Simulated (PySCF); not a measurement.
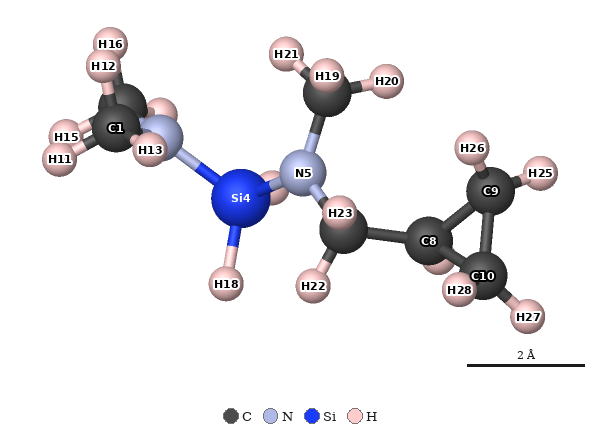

The input geometry of run A (ball-and-stick view, seen at a tilt; atoms are numbered from 1 in the order of the input). Bond lengths as drawn: C–C 1.50 to 1.51 Å, C–H 1.09 to 1.11 Å, C–N 1.44 Å, H–Si 1.50 Å and N–Si 1.73 Å.

## What a change does: NMR shielding calculation on C₇H₁₈N₂Si

System: C₇H₁₈N₂Si, SMILES CN(C)[SiH2]N(C)CC1CC1.
Method of run A: GIAO HF/pcSseg-1 NMR shielding, non-relativistic, gas phase (PySCF 2.14.0).

The geometry comes from this level: PBE0-D3(BJ)/def2-SVP. Text and figures count atoms from 1; the logs count them from 0 in places.

### Input file, run A
```
{"job": {"kind": "nmr", "xc": "HF", "basis": "pcSseg-1", "pop": false}, "charge": 0, "multiplicity": 1}
C      2.977272     0.307726     1.000960
N      2.608620     0.104255    -0.376257
C      3.692224    -0.295102    -1.233304
Si     1.059624     0.617563    -0.959064
N     -0.169967    -0.013702     0.087710
C     -0.205065    -1.424344     0.390906
C     -1.325181     0.750849     0.494930
C     -2.604659     0.421255    -0.240671
C     -3.517775    -0.662023     0.255430
C     -3.926833     0.775620     0.370998
H      3.711749     1.128389     1.130101
H      3.427022    -0.605259     1.435056
H      2.085537     0.551109     1.598679
H      3.329563    -0.472617    -2.256592
H      4.495484     0.467159    -1.290693
H      4.160395    -1.232805    -0.876177
H      1.038242     0.132393    -2.378414
H      0.803892     2.096148    -0.953739
H     -0.433152    -1.591749     1.460593
H     -0.957956    -1.981092    -0.197605
H      0.781298    -1.870311     0.190734
H     -1.098268     1.820880     0.354434
H     -1.501053     0.610291     1.581824
H     -2.528009     0.528861    -1.328862
H     -4.026288    -1.293791    -0.477795
H     -3.232977    -1.185123     1.173265
H     -4.718843     1.148888    -0.282867
H     -3.919507     1.231269     1.366167
```

The first line tells a small driver script what to run in PySCF; the rest is the geometry in Å.

Command:
```bash
OMP_NUM_THREADS=1 python <driver script> task.json out
```

Hardware: 1 CPU thread, shared host.

### Output (run A)
```
final grid: 209064 points
cycle   1  E = -673.1766831489  dE =  2.080e+00  |g| = 5.538e-01  |ddm| = 4.469e+00
cycle   2  E = -673.2804314337  dE = -1.037e-01  |g| = 1.693e-01  |ddm| = 6.268e-01
cycle   3  E = -673.2887476708  dE = -8.316e-03  |g| = 6.697e-02  |ddm| = 2.069e-01
cycle   4  E = -673.2899796751  dE = -1.232e-03  |g| = 9.665e-03  |ddm| = 7.575e-02
cycle   5  E = -673.2900060017  dE = -2.633e-05  |g| = 2.836e-03  |ddm| = 1.534e-02
cycle   6  E = -673.2900088467  dE = -2.845e-06  |g| = 7.101e-04  |ddm| = 5.260e-03
cycle   7  E = -673.2900090397  dE = -1.930e-07  |g| = 2.271e-04  |ddm| = 1.394e-03
cycle   8  E = -673.2900090699  dE = -3.015e-08  |g| = 6.592e-05  |ddm| = 6.747e-04
cycle   9  E = -673.2900090726  dE = -2.769e-09  |g| = 2.423e-05  |ddm| = 2.065e-04
cycle  10  E = -673.2900090729  dE = -2.985e-10  |g| = 5.133e-06  |ddm| = 6.039e-05
converged SCF energy = -673.2900090729

GIAO shielding tensors (ppm)
atom      isotropic    diamagn.    paramagn.     s11        s22        s33       span
  0 C      157.884     242.035     -84.151    137.063    147.382    189.207     52.144
  1 N      262.846     334.730     -71.883    230.712    267.866    289.962     59.250
  2 C      155.341     235.109     -79.768    135.605    141.008    189.409     53.804
  3 Si     416.357     880.993    -464.636    385.226    406.550    457.293     72.067
  4 N      245.197     334.864     -89.667    212.097    245.855    277.638     65.540
  5 C      159.703     244.558     -84.855    140.008    152.636    186.465     46.457
  6 C      139.240     236.783     -97.543    114.931    140.091    162.698     47.767
  7 C      182.444     240.882     -58.438    149.500    166.862    230.971     81.471
  8 C      186.346     251.906     -65.560    154.956    181.430    222.652     67.697
  9 C      192.968     259.864     -66.896    165.367    183.152    230.384     65.017
 10 H       29.556      29.840      -0.284     24.954     26.409     37.305     12.351
 11 H       29.672      30.852      -1.181     25.641     26.723     36.651     11.010
 12 H       29.078      31.978      -2.899     23.061     30.427     33.747     10.685
 13 H       28.938      28.170       0.768     23.812     27.727     35.276     11.465
 14 H       29.471      26.560       2.911     24.431     26.665     37.316     12.885
 15 H       29.428      27.695       1.732     24.457     27.013     36.813     12.355
 16 H       27.531      33.807      -6.275     23.251     27.226     32.118      8.867
 17 H       27.579      33.443      -5.864     23.196     27.448     32.092      8.896
 18 H       29.890      32.816      -2.926     25.895     27.365     36.410     10.515
 19 H       29.059      33.438      -4.379     23.478     28.451     35.248     11.770
 20 H       29.077      33.563      -4.486     22.881     29.916     34.435     11.554
 21 H       28.402      32.222      -3.820     21.731     30.578     32.896     11.165
 22 H       30.442      32.793      -2.351     23.822     32.560     34.944     11.122
 23 H       31.526      31.548      -0.021     24.350     29.765     40.464     16.115
 24 H       31.169      30.339       0.831     25.698     26.043     41.766     16.067
 25 H       31.567      31.371       0.196     26.230     28.804     39.667     13.436
 26 H       31.431      30.448       0.983     25.116     26.415     42.761     17.645
 27 H       31.896      31.646       0.250     25.479     28.967     41.243     15.763
```

Run B used a changed input.

### The two runs side by side

```csv
quantity,run A,run B
outcome,converged,converged
total energy (hartree),−673.290009,−675.921562
HOMO (eV),−9.36,−6.20
LUMO (eV),4.15,1.23
dipole moment (D),0.67,0.76
shielding of N2 (ppm),262.8,239.9
shielding of C3 (ppm),155.3,145.1
shielding of Si4 (ppm),416.4,372.9
shielding of N5 (ppm),245.2,219.3
shielding of C7 (ppm),139.2,124.9
shielding of C8 (ppm),182.4,171.3
shielding of C9 (ppm),186.3,176.1
SCF iterations,10,13
basis functions,267,267
wall time (shared host),44 s,95 s
```

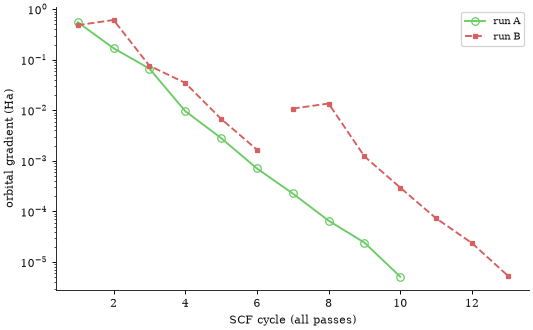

Convergence of the two runs: orbital gradient against the SCF cycle. A break in a curve parts two SCF passes (coarse and final grid). Run A takes 10 cycles in all, and run B takes 13.

What was changed in the input?

The change (lines with − go, lines with + come):
```diff
-"xc": "HF"
+"xc": "PBE0"
-"pop": false
```

The total energies belong to different methods, so their difference says nothing on which is more stable or more accurate. The HOMO goes from −9.36 to −6.20 eV. The LUMO goes from 4.15 to 1.23 eV. The dipole moment goes from 0.67 to 0.76 D. Of all shieldings, the largest change is that of Si4, by −43.4 ppm. The method changes from HF to PBE0. The SCF takes 13 iterations against 10.

### Output, shortened to warnings, some set-up lines, iterations and results (run B)
```
coarse grid: 22512 points
[...]
cycle   1  E = -675.8039282723  dE =  1.020e+00  |g| = 4.829e-01  |ddm| = 4.558e+00
cycle   2  E = -675.7752164512  dE =  2.871e-02  |g| = 6.123e-01  |ddm| = 1.130e+00
cycle   3  E = -675.8639764468  dE = -8.876e-02  |g| = 7.631e-02  |ddm| = 6.935e-01
cycle   4  E = -675.8649072048  dE = -9.308e-04  |g| = 3.488e-02  |ddm| = 8.772e-02
cycle   5  E = -675.8651656135  dE = -2.584e-04  |g| = 6.805e-03  |ddm| = 3.302e-02
cycle   6  E = -675.8651750495  dE = -9.436e-06  |g| = 1.669e-03  |ddm| = 8.171e-03
cycle   7  E = -675.9215319435  dE = -5.495e-05  |g| = 1.082e-02  |ddm| = 3.676e-02
cycle   8  E = -675.9215157967  dE =  1.615e-05  |g| = 1.364e-02  |ddm| = 2.276e-02
cycle   9  E = -675.9215617137  dE = -4.592e-05  |g| = 1.232e-03  |ddm| = 1.315e-02
cycle  10  E = -675.9215620096  dE = -2.960e-07  |g| = 2.967e-04  |ddm| = 1.186e-03
cycle  11  E = -675.9215620265  dE = -1.690e-08  |g| = 7.325e-05  |ddm| = 3.151e-04
cycle  12  E = -675.9215620277  dE = -1.160e-09  |g| = 2.373e-05  |ddm| = 1.043e-04
cycle  13  E = -675.9215620278  dE = -1.298e-10  |g| = 5.389e-06  |ddm| = 2.465e-05
converged SCF energy = -675.9215620278

GIAO shielding tensors (ppm)
atom      isotropic    diamagn.    paramagn.     s11        s22        s33       span
  0 C      148.214     245.609     -97.395    122.627    137.553    184.462     61.835
  1 N      239.899     332.651     -92.751    207.011    245.559    267.128     60.117
  2 C      145.137     239.114     -93.976    120.979    130.016    184.417     63.438
  3 Si     372.948     885.305    -512.357    337.488    362.090    419.265     81.778
  4 N      219.285     332.234    -112.949    183.397    220.718    253.741     70.343
  5 C      149.903     248.519     -98.616    125.635    143.117    180.957     55.322
  6 C      124.911     241.667    -116.756     95.896    126.948    151.890     55.994
  7 C      171.345     242.853     -71.508    139.395    155.208    219.432     80.037
  8 C      176.150     252.959     -76.810    144.712    173.203    210.534     65.821
  9 C      183.887     259.725     -75.838    156.250    175.514    219.898     63.649
 10 H       29.013      28.975       0.038     24.596     26.025     36.418     11.823
 11 H       29.166      30.446      -1.280     25.106     26.646     35.747     10.641
 12 H       28.438      32.836      -4.399     22.937     29.715     32.661      9.724
 13 H       28.336      28.702      -0.365     23.756     27.036     34.217     10.460
 14 H       28.893      25.866       3.027     23.976     26.314     36.390     12.414
 15 H       28.881      27.485       1.395     24.040     26.645     35.957     11.918
 16 H       26.467      33.652      -7.185     22.356     26.089     30.955      8.599
 17 H       26.527      33.301      -6.774     22.373     26.348     30.860      8.487
 18 H       29.372      32.963      -3.592     25.495     27.185     35.435      9.940
 19 H       28.390      33.432      -5.042     23.118     27.720     34.330     11.212
 20 H       28.434      33.841      -5.407     22.809     29.389     33.105     10.296
 21 H       27.543      32.544      -5.001     21.378     29.954     31.297      9.919
 22 H       29.735      32.996      -3.261     23.209     32.154     33.842     10.633
 23 H       30.975      31.841      -0.866     24.228     29.450     39.247     15.020
 24 H       30.688      29.914       0.774     25.505     26.048     40.511     15.006
 25 H       31.112      31.391      -0.279     26.290     28.590     38.456     12.166
 26 H       30.992      29.660       1.332     24.979     26.480     41.518     16.538
 27 H       31.446      31.313       0.133     25.368     28.924     40.047     14.678
```

Hardware for the timed runs behind this: one thread of Arm Neoverse V1. The machines were shared with other jobs.
